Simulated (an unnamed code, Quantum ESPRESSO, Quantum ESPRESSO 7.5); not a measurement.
# Charging honeycomb SiGe, 1 layer

Aim: potential against charge for honeycomb SiGe, 1 layer facing a metal electrode, and the capacitance that follows.

Program: Quantum ESPRESSO 7.5. Level of theory: plane-wave DFT, PBEsol, GBRV ultrasoft pseudopotentials (geometry by the unnamed code with PAW datasets; geometry under PBE). Results are calculated unless marked as measured.

**1. The structure**

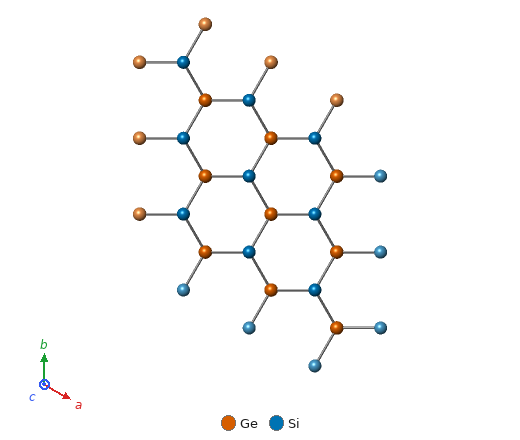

The starting structure, seen from above (germanium orange, silicon blue). 3×3×1 cells are drawn. Some periodic images of atoms are drawn too.

The cell holds 2 atoms: 1 Ge and 1 Si. Cell: a = 3.950 Å, b = 3.950 Å, c = 16.580 Å, α = 90.0°, β = 90.0°, γ = 120.0°. It derives from SiGe. Vacuum lies along c.

This sheet is a model structure: its symmetry is held, and its stability is not tested here.

**2. Relaxation with the unnamed code**

The geometry comes first, from a plane-wave PAW code, so that the later runs on this slab share one structure.

input.yaml reads:

```yaml
crystal:
  lattice:
    - [3.95, 0.0, 0.0]
    - [-1.975, 3.4208003449, 0.0]
    - [0.0, 0.0, 16.58]
  atoms:
    - { symbol: Ge, position: [0.6666666667, 0.3333333333, 0.482509047] }
    - { symbol: Si, position: [0.3333333333, 0.6666666667, 0.517490953] }
kpoints:
  mp_grid: { grid: [12, 12, 1] }
hamiltonian:
  xc: pbe
scf:
  occupations: { method: fermi_dirac, width: 0.05 }
  convergence: { dr2_threshold: 1.0e-08 }
efield:
  axis: 3
  dipole_correction: true
  ramp_position: 0.97
  ramp_width: 0.04
relax:
  f_tol: 0.01
  cell: { fix: [c, alpha, beta] }
output:
  write_potential: true
  write_density: true
  volumetric_format: npy
```

Command:

```bash
dft run input.yaml --threads 4 --pin off --max-ram 8192MiB --backend cpu --events-out ev --progress --plain --runs-dir out
```

Numbers of over 12 decimals in the logs are rounded to 6 here.

The program printed:

```text
Warning: relax.cell: scf.convergence.dr2_threshold = 1e-8 eV is looser than the 2e-10 eV advised for a relaxation that steers and ends on the stress (1e-10 eV for each atom of the cell: 2). What an SCF threshold leaves in a stress goes as its square root, and in the free energy as the threshold itself, and one threshold admits the most on a small cell: [figures from the program's tests cut] Set scf.convergence.dr2_threshold to 2e-10 eV or tighter. The threshold is an SCF's pass mark: one that does not reach it within its budget of iterations ends unconverged, or closes short of it on a stop that the run arms, and scf.convergence.dr2_threshold's page says what that costs each kind of run
Engine: dft, aarch64-unknown-linux-gnu
Pseudopotentials: kind: paw
Pseudopotential: Ge, paw, valence charge 14, recommended cutoff 420 eV (normal), Ge.paw
Pseudopotential: Si, paw, valence charge 4, recommended cutoff 420 eV (normal), Si.paw
Functional definition: PBE
  parameter kappa = 0.804
  parameter beta = 0.066725
  exchange = pbe_x(kappa = kappa, mu = beta*pi^2/3)
  correlation = pbe_c(beta = beta)
Crystal: 2 atoms, lattice volume = 224.032 Å³
Basis set: ecut = 420 eV, 4423 PW (Γ), exchange–correlation on 54×54×240 points (8 copies of the dense FFT grid, shifted against one another)
Bands: 13, of which v1, the nominal top of the filled ones, is band 9 counted from 1 (8 counted from 0)
Symmetry: 6 space group operations
Space group: P3m1 (ITA 156), of the structure as read, at distance tolerance 6.1e-5 Å
k-points: 19 of 144 (time reversal used)
Non-local potential: Ge, projectors of the file, l = 0: 2, l = 1: 2, l = 2: 3, l = 3: 1
Non-local potential: Si, projectors of the file, l = 0: 2, l = 1: 2, l = 2: 2
PAW form: soft (Blöchl's): semilocal exchange-correlation on the pseudo side does not see the compensation charge
PAW one-centre angular grid: Ge, 590 points (default); XC on 64 Gauss nodes
PAW one-centre angular grid: Si, 110 points (default); XC on 64 Gauss nodes
Initial density: superposition of atomic densities (neutral atoms: chi_scale 0, normalization atom), corrected by the library's trained network
Initial wavefunctions: pseudopotential atomic-orbital guess
Functional: x = pbe(κ = 0.804, μ = 0.219515), c = pbe(β = 0.066725)
SCF iter   1: F=—  HF=-4929.618200 eV  |F-HF|=—  |Δ(HF+E_count)|=         —  Δρ=8.87e-4  dr2=3.04e-3  ethr=1.77e-3  p=-0.016 e·Å  D=-1.33e-2 V/Å  ΔV_dip=0.22 eV  dr2_dipole=2.42e-4  V_vac-E_F(+/−)=4.68/4.46 eV  ⟨swp⟩=6.6  Hψ=1702  notcnv=0
efield: sawtooth ramp at fractional position 0.9700 (set: `efield.ramp_position`, or a place that a band, a saddle search or an elastic batch's reference lends), width 0.0400; the density the first Hamiltonian is built on has a dipole p = -0.016 e·Å; the dipole correction subtracts the counter field D = -1.33e-2 V/Å, which shifts the + side's vacuum level by +0.22 eV against the − side's; the planar-averaged density in the ramp window peaks in size at 1.0e-5 e/Å³
preconditioner: auto → LDOS  [metal: Δε(μ)=0.004 eV  Ē_g=8.456 eV  σ=0.050 eV  W_gap=0.02  n_scr=8 (ndim 8)  ℏωp=7.0 eV  f_vac=0.711  D(μ)=0.28/eV (n_scr^D=2)  β→1.0]
SCF iter   2: F=—  HF=-4929.620046 eV  |F-HF|=—  |Δ(HF+E_count)|=   1.85e-3  Δρ=5.13e-4  dr2=1.81e-3  ethr=1.69e-5  p=-0.003 e·Å  D=-2.21e-3 V/Å  ΔV_dip=0.04 eV  dr2_dipole=3.44e-4  V_vac-E_F(+/−)=4.56/4.52 eV  ⟨swp⟩=2.4  Hψ=653  notcnv=0
SCF iter   3: F=—  HF=-4929.619735 eV  |F-HF|=—  |Δ(HF+E_count)|=   3.11e-4  Δρ=2.43e-4  dr2=6.78e-4  ethr=1.01e-5  p=-0.011 e·Å  D=-8.52e-3 V/Å  ΔV_dip=0.14 eV  dr2_dipole=1.27e-4  V_vac-E_F(+/−)=4.61/4.47 eV  ⟨swp⟩=2.1  Hψ=481  notcnv=0
SCF iter   4: F=—  HF=-4929.619631 eV  |F-HF|=—  |Δ(HF+E_count)|=   1.04e-4  Δρ=6.71e-5  dr2=4.30e-5  ethr=3.76e-6  p=-0.008 e·Å  D=-6.85e-3 V/Å  ΔV_dip=0.11 eV  dr2_dipole=8.17e-6  V_vac-E_F(+/−)=4.60/4.48 eV  ⟨swp⟩=1.7  Hψ=263  notcnv=0
SCF iter   5: F=—  HF=-4929.619612 eV  |F-HF|=—  |Δ(HF+E_count)|=   1.89e-5  Δρ=1.47e-5  dr2=2.12e-6  ethr=2.39e-7  p=-0.008 e·Å  D=-6.37e-3 V/Å  ΔV_dip=0.11 eV  dr2_dipole=4.02e-7  V_vac-E_F(+/−)=4.59/4.49 eV  ⟨swp⟩=2.1  Hψ=415  notcnv=0
SCF iter   6: F=—  HF=-4929.619621 eV  |F-HF|=—  |Δ(HF+E_count)|=   8.92e-6  Δρ=3.78e-6  dr2=3.62e-8  ethr=1.18e-8  p=-0.008 e·Å  D=-6.24e-3 V/Å  ΔV_dip=0.10 eV  dr2_dipole=5.42e-10  V_vac-E_F(+/−)=4.59/4.49 eV  ⟨swp⟩=2.0  Hψ=285  notcnv=0
SCF iter   7: F=-4929.619621 eV  HF=-4929.619621 eV  |F-HF|=1.26e-8  |Δ(HF+E_count)|=   5.44e-9  Δρ=9.68e-7  dr2=2.68e-9  ethr=5.56e-11  p=-0.008 e·Å  D=-6.24e-3 V/Å  ΔV_dip=0.10 eV  dr2_dipole=5.17e-11  V_vac-E_F(+/−)=4.59/4.49 eV  ⟨swp⟩=9.2  Hψ=1518  notcnv=0
SCF 1 converged in 7 iterations: F = -4929.619621 eV  dr2 = 2.68e-9
  greatest PAW one-centre occupation: 0.998 electrons in one spin orbital (limit 2), on the Ge atom at site 0 (counted from 0), in its partial waves of l = 2
relax step   1: F+E_penalty+E_count = -4929.61962123 eV  Δ(F+E_penalty+E_count) = +0.000e0 eV  max|allowed force component| = 1.549e-2 eV/Å  Δτ_max = 0.0000 Å  P = -0.078 GPa  Ω = 224.032 Å³  fix = [c, alpha, beta]  reactions: c -0.006 GPa  (7 SCF iters, accepted)
Crystal: 2 atoms, lattice volume = 223.370 Å³
Initial density: handed on by an earlier stage of this run
Initial wavefunctions: those handed on with the density
iter 1 solved again at ethr=2.56e-7 eV; its pass at ethr=3.10e-3 eV (dr2=4.60e-5 eV) is discarded
SCF iter   1: F=—  HF=-4929.619965 eV  |F-HF|=—  |Δ(HF+E_count)|=         —  Δρ=9.95e-5  dr2=4.90e-5  ethr=2.56e-7  p=-0.008 e·Å  D=-6.24e-3 V/Å  ΔV_dip=0.10 eV  dr2_dipole=1.51e-7  V_vac-E_F(+/−)=4.60/4.50 eV  ⟨swp⟩=2.1  Hψ=1785  notcnv=0
efield: sawtooth ramp at fractional position 0.9700 (set: `efield.ramp_position`, or a place that a band, a saddle search or an elastic batch's reference lends), width 0.0400; the density the first Hamiltonian is built on has a dipole p = -0.008 e·Å; the dipole correction subtracts the counter field D = -6.24e-3 V/Å, which shifts the + side's vacuum level by +0.10 eV against the − side's; the planar-averaged density in the ramp window peaks in size at 9.1e-6 e/Å³
preconditioner: auto → LDOS  [metal: Δε(μ)=0.005 eV  Ē_g=8.479 eV  σ=0.050 eV  W_gap=0.02  n_scr=8 (ndim 8)  ℏωp=7.0 eV  f_vac=0.704  D(μ)=0.28/eV (n_scr^D=2)  β→1.0]
SCF iter   2: F=—  HF=-4929.619940 eV  |F-HF|=—  |Δ(HF+E_count)|=   2.49e-5  Δρ=5.11e-5  dr2=1.16e-5  ethr=2.56e-7  p=-0.007 e·Å  D=-6.05e-3 V/Å  ΔV_dip=0.10 eV  dr2_dipole=2.93e-7  V_vac-E_F(+/−)=4.58/4.48 eV  ⟨swp⟩=2.0  Hψ=324  notcnv=0
[...]
Crystal: 2 atoms, lattice volume = 223.031 Å³
iter 1 solved again at ethr=4.98e-8 eV; its pass at ethr=3.10e-3 eV (dr2=8.96e-6 eV) is discarded
SCF iter   1: F=—  HF=-4929.620024 eV  |F-HF|=—  |Δ(HF+E_count)|=         —  Δρ=5.82e-5  dr2=9.93e-6  ethr=4.98e-8  p=-0.008 e·Å  D=-6.18e-3 V/Å  ΔV_dip=0.10 eV  dr2_dipole=5.06e-9  V_vac-E_F(+/−)=4.59/4.49 eV  ⟨swp⟩=2.8  Hψ=1815  notcnv=0
efield: sawtooth ramp at fractional position 0.9700 (set: `efield.ramp_position`, or a place that a band, a saddle search or an elastic batch's reference lends), width 0.0400; the density the first Hamiltonian is built on has a dipole p = -0.008 e·Å; the dipole correction subtracts the counter field D = -6.18e-3 V/Å, which shifts the + side's vacuum level by +0.10 eV against the − side's; the planar-averaged density in the ramp window peaks in size at 9.1e-6 e/Å³
preconditioner: auto → LDOS  [metal: Δε(μ)=0.005 eV  Ē_g=8.487 eV  σ=0.050 eV  W_gap=0.02  n_scr=8 (ndim 8)  ℏωp=7.0 eV  f_vac=0.704  D(μ)=0.28/eV (n_scr^D=2)  β→1.0]
SCF iter   2: F=—  HF=-4929.620014 eV  |F-HF|=—  |Δ(HF+E_count)|=   1.03e-5  Δρ=2.44e-5  dr2=2.22e-6  ethr=4.98e-8  p=-0.008 e·Å  D=-6.14e-3 V/Å  ΔV_dip=0.10 eV  dr2_dipole=1.74e-9  V_vac-E_F(+/−)=4.59/4.48 eV  ⟨swp⟩=3.0  Hψ=438  notcnv=0
SCF iter   3: F=—  HF=-4929.620013 eV  |F-HF|=—  |Δ(HF+E_count)|=   6.46e-7  Δρ=3.55e-6  dr2=6.78e-8  ethr=1.23e-8  p=-0.008 e·Å  D=-6.14e-3 V/Å  ΔV_dip=0.10 eV  dr2_dipole=7.98e-9  V_vac-E_F(+/−)=4.59/4.48 eV  ⟨swp⟩=2.0  Hψ=324  notcnv=0
SCF iter   4: F=—  HF=-4929.620013 eV  |F-HF|=—  |Δ(HF+E_count)|=  7.83e-10  Δρ=1.70e-6  dr2=3.26e-8  ethr=5.56e-11  p=-0.008 e·Å  D=-6.17e-3 V/Å  ΔV_dip=0.10 eV  dr2_dipole=6.01e-9  V_vac-E_F(+/−)=4.59/4.48 eV  ⟨swp⟩=9.4  Hψ=1478  notcnv=0
SCF iter   5: F=-4929.620013 eV  HF=-4929.620013 eV  |F-HF|=3.89e-10  |Δ(HF+E_count)|=  4.32e-10  Δρ=3.97e-7  dr2=1.21e-9  ethr=5.56e-11  p=-0.008 e·Å  D=-6.16e-3 V/Å  ΔV_dip=0.10 eV  dr2_dipole=1.80e-10  V_vac-E_F(+/−)=4.59/4.48 eV  ⟨swp⟩=7.0  Hψ=1399  notcnv=0
SCF 3 converged in 5 iterations: F = -4929.620013 eV  dr2 = 1.21e-9
relax step   3: F+E_penalty+E_count = -4929.62001313 eV  Δ(F+E_penalty+E_count) = -7.320e-5 eV  max|allowed force component| = 2.807e-3 eV/Å  Δτ_max = 0.0011 Å  P = -0.001 GPa  Ω = 223.031 Å³  energy of the carried Pulay correction = +2.873e-5 eV  fix = [c, alpha, beta]  reactions: c -0.001 GPa  (5 SCF iters, accepted)
Initial wavefunctions: pseudopotential atomic-orbital guess (no wavefunctions were taken with the density)
iter 1 solved again at ethr=6.06e-7 eV; its pass at ethr=3.10e-3 eV (dr2=1.09e-4 eV) is discarded
SCF iter   1: F=—  HF=-4929.619989 eV  |F-HF|=—  |Δ(HF+E_count)|=         —  Δρ=1.49e-6  dr2=1.68e-9  ethr=6.06e-7  p=-0.008 e·Å  D=-6.16e-3 V/Å  ΔV_dip=0.10 eV  dr2_dipole=1.08e-10  V_vac-E_F(+/−)=4.59/4.48 eV  ⟨swp⟩=3.5  Hψ=2447  notcnv=0
efield: sawtooth ramp at fractional position 0.9700 (set: `efield.ramp_position`, or a place that a band, a saddle search or an elastic batch's reference lends), width 0.0400; the density the first Hamiltonian is built on has a dipole p = -0.008 e·Å; the dipole correction subtracts the counter field D = -6.16e-3 V/Å, which shifts the + side's vacuum level by +0.10 eV against the − side's; the planar-averaged density in the ramp window peaks in size at 9.1e-6 e/Å³
eigensolver tolerance schedule: the retry pair's looser diagonalisation over-reported the residual by 64740.58 of it (diagonalisation noise at an unbounded share of the residual, at the tolerance the schedule requests for it); recorded, not acted on — ethr = c·dr2/N_el stays at c = 1.0e-1
preconditioner: auto → LDOS  [metal: Δε(μ)=0.005 eV  Ē_g=8.486 eV  σ=0.050 eV  W_gap=0.02  n_scr=8 (ndim 8)  ℏωp=7.0 eV  f_vac=0.704  D(μ)=0.28/eV (n_scr^D=2)  β→1.0]
SCF iter   2: F=—  HF=-4929.619986 eV  |F-HF|=—  |Δ(HF+E_count)|=   2.85e-6  Δρ=7.70e-7  dr2=1.59e-9  ethr=9.35e-12  p=-0.008 e·Å  D=-6.15e-3 V/Å  ΔV_dip=0.10 eV  dr2_dipole=1.24e-10  V_vac-E_F(+/−)=4.59/4.48 eV  ⟨swp⟩=13.6  Hψ=2090  notcnv=0
SCF iter   3: F=-4929.619986 eV  HF=-4929.619986 eV  |F-HF|=2.56e-10  |Δ(HF+E_count)|=  2.04e-10  Δρ=3.24e-7  dr2=4.15e-10  ethr=8.82e-12  p=-0.008 e·Å  D=-6.16e-3 V/Å  ΔV_dip=0.10 eV  dr2_dipole=3.81e-11  V_vac-E_F(+/−)=4.59/4.48 eV  ⟨swp⟩=6.0  Hψ=1425  notcnv=0
SCF 4 converged in 3 iterations: F = -4929.619986 eV  dr2 = 4.15e-10
relax step   4: F+E_penalty+E_count = -4929.61998576 eV  Δ(F+E_penalty+E_count) = +2.737e-5 eV  max|allowed force component| = 2.802e-3 eV/Å  Δτ_max = 0.0000 Å  P = -0.001 GPa  Ω = 223.031 Å³  fix = [c, alpha, beta]  reactions: c -0.001 GPa  stress off target by 8.05e-4 GPa on what of the cell is left free  SCF on the basis re-selected at this cell (its energy is not comparable with the rows above)  (3 SCF iters)
basis re-selected at this cell: Δ(F+E_penalty+E_count) = +2.737e-5 eV, ΔP = -0.000 GPa vs the last step (what re-selecting the basis moved, of the pressure what is left beyond the Pulay correction that the steps carried, after the strain that the cell walked since its last selection, with what the two solves' SCF thresholds leave and, on support functions, any second-order correction that the steps lacked; it is no m [...]
SCF converged after 3 iterations
Free energy (F): -4929.619986 eV
Harris-Foulkes:  -4929.619986 eV  (|F-HF|=2.56e-10)
Internal energy: -4929.618055 eV  (E = F + TS)
E sigma→0 (E₀):  -4929.619020 eV
Entropy (-TS):   -0.001931 eV (-0.965 meV/atom)
Fermi energy:    -2.239825 eV
Dipole field:    D = -0.006149 V/Å  (p = -0.007579 e·Å, saw-weighted, corrected)
Work function:   Φ+ = 4.5867 eV   Φ− = 4.4848 eV
Levels:          The Fermi level and band energies are counted from a zero that moves with the ramp; work functions are not
--- Per-component energies (eV) ---
  E_band       = -323.458721
  E_kinetic    = 148.764933
  E_local      = -7273.307726  (includes V_loc(G=0)·N_el)
  E_nonlocal   = 443.995146
  E_hartree    = 3389.913654
  E_xc         = -128.975039
  E_vxc        = -108.798472  (∫ρ·V_xc dr)
  E_paw        = -2531.674482  (= ΣΔE_a)
  E_vpaw       = -313.941564  (= ΣTr[D̂ρ^β])
  E_aug_tail   = 0.000334  (compensation charges beyond the density's cutoff)
  E_efield     = 0.000023  (sawtooth field / dipole correction)
  E_vefield    = 0.000577  (∫n·V_field dr)
  E_ewald      = 1021.665101
  E_smearing   = -0.001931  (= −TS)
  E_closure    = 0.000000  (closes the sum)
  Σ components = -4929.619986   (vs F -4929.619986, Δ=0.00e0)
--- Forces (eV/Å), atoms counted from 1 ---
  atom   1  Ge    -0.00000000    -0.00000000     0.00279600
  atom   2  Si     0.00000000     0.00000000    -0.00280721
  max |Σ_I F_I| component: 1.12e-5 eV/Å
--- Stress (GPa, compression-positive) ---
       -0.000805       0.000000      -0.000000
        0.000000      -0.000805       0.000000
       -0.000000       0.000000      -0.001164
  P = ⅓ Tr σ = -0.0009 GPa (-0.009 kbar)
--- Band table (eV; the first three rows and the last of 19) ---
  k-point 0: bands = [... 5 lower, -13.4964, -5.4950, -3.0835, -3.0835, -1.1189, 0.1947, 1.2274, 1.2274]
  k-point 1: bands = [... 5 lower, -13.4182, -5.4836, -3.8258, -3.2383, -0.4678, 0.2426, 1.2082, 1.5268]
  k-point 2: bands = [... 5 lower, -13.1854, -5.7816, -4.6350, -3.5934, -0.1403, 0.3208, 1.8263, 2.3020]
  k-point 18: bands = [... 5 lower, -10.7438, -9.8445, -6.3740, -2.2422, -2.2374, 1.9937, 3.7953, 4.2508]
--- Relaxed structure (3 steps of the walk, 3 accepted, 1 SCFs on fresh bases) ---
  F+E_penalty+E_count = -4929.61998576 eV   max|allowed force component| = 2.802e-3 eV/Å   (the final SCF, on the basis selected at the relaxed cell)
  cell:  # Å, volume = 223.0309 Å³
    - [3.941167, 0.0, 0]
    - [-1.970584, 3.413151, 0]
    - [0, 0, 16.58]
  atoms:
    - { symbol: Ge, position: [0.666667, 0.333333, 0.482521] }
    - { symbol: Si, position: [0.333333, 0.666667, 0.517479] }
```

Elapsed: 5.3 s, on 4 threads of Arm Neoverse V2, shared host; peak memory 0.46 GiB; 18 s of CPU time.

Relaxation path:

| step | energy less that of the first step (eV) | largest force component (eV/Å) | pressure (GPa) | volume (Å³) |
| --- | --- | --- | --- | --- |
| 1 | 0.0000 | 0.0155 | -0.08 | 224.03 |
| 2 | -0.0003 | 0.0129 | -0.03 | 223.37 |
| 3 | -0.0004 | 0.0028 | 0.00 | 223.03 |
| 4* | -0.0004 | 0.0028 | 0.00 | 223.03 |

Relaxation steps marked * repeat the geometry before them on a plane-wave basis chosen anew for their cell, so energy and pressure can jump there.

Forces are held to the 6 operations that the run works with; a distortion that breaks them can't arise in this run.

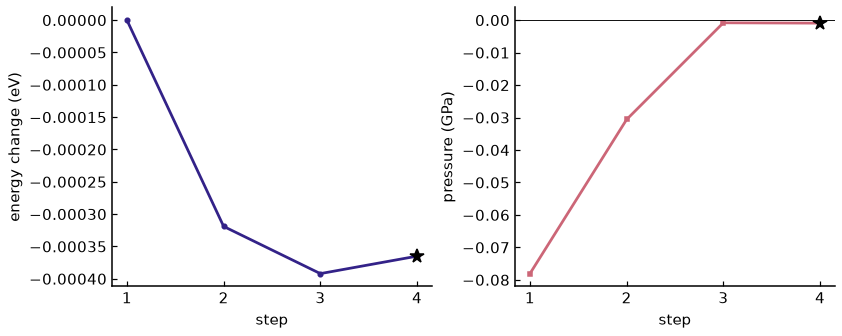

Energy and pressure along the relaxation. Stars mark steps on a basis chosen anew.

| cell as run | before | after | change |
| --- | --- | --- | --- |
| a (Å) | 3.950 | 3.941 | -0.2 % |
| b (Å) | 3.950 | 3.941 | -0.2 % |

Final coordinates:

```xyz
2
Lattice="3.9412 0.0000 0.0000 -1.9706 3.4132 0.0000 0.0000 0.0000 16.5800" Properties=species:S:1:pos:R:3
Ge    1.9706    1.1377    8.0002
Si    0.0000    2.2754    8.5798
```

Read from the output:

| Quantity | Value |
| --- | --- |
| free energy | -4929.6200 eV |
| energy at zero smearing | -4929.6190 eV |
| smearing term TS | 0.001931 eV |
| Fermi energy | -2.240 eV |
| gap by band count | 0.004860 eV |
| symmetry operations | 6 |
| work function of the upper face | 4.587 eV |
| work function of the lower face | 4.485 eV |
| dipole along the normal | -0.007579 e·Å |

(Part 1 of 4 ends here.)

[Logs are printed without paths, hosts, clocks, repeated set-up lines and the standing remarks that a program may print on its own settings, such as how far it seeks lower states.]

[Hosts, paths, dates, database ids (printed as entryN), source tags and the programs' standing remarks are cut or masked in the printed files.]

[Maps of the electrostatic potential energy from the unnamed code leave out the sawtooth potential of an applied field or a dipole correction, so their vacuum need not be flat; planar profiles and work functions include it.]
